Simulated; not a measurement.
# The band structure of 1T-ZrSSe bilayer

1T-ZrSSe bilayer, a = 3.637 Å in the plane. These bands were taken from a PBE calculation with spin–orbit coupling by the program (a plane-wave cutoff of 420 eV and 12 × 12 × 1 k-points). Zero is the top of the valence band.

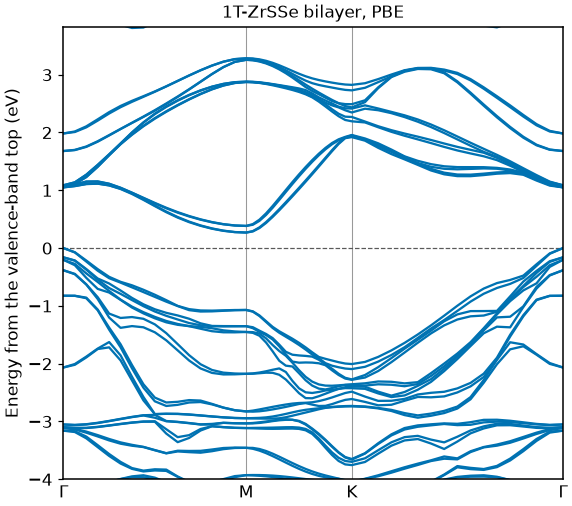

On the lines shown, the highest filled state is at Γ, the lowest empty one at M. The gap between them is 0.27 eV and indirect; the smallest vertical gap is 1.05 eV, at Γ. Gaps from PBE tend to fall short of measured ones, often by a third or more.

```
point  highest filled (eV)  lowest empty (eV)  difference (eV)
    Γ                 0.00               1.05             1.05
    M                −1.07               0.27             1.34
    K                −2.01               1.92             3.93
```

The run (SCF and bands, PBE, spin-orbit, ZrSeS, 6 atoms, k-mesh 12×12×1, cutoff 420 eV) took 57 s on 4 threads of Intel Xeon Platinum 8559C (Emerald Rapids), shared host.
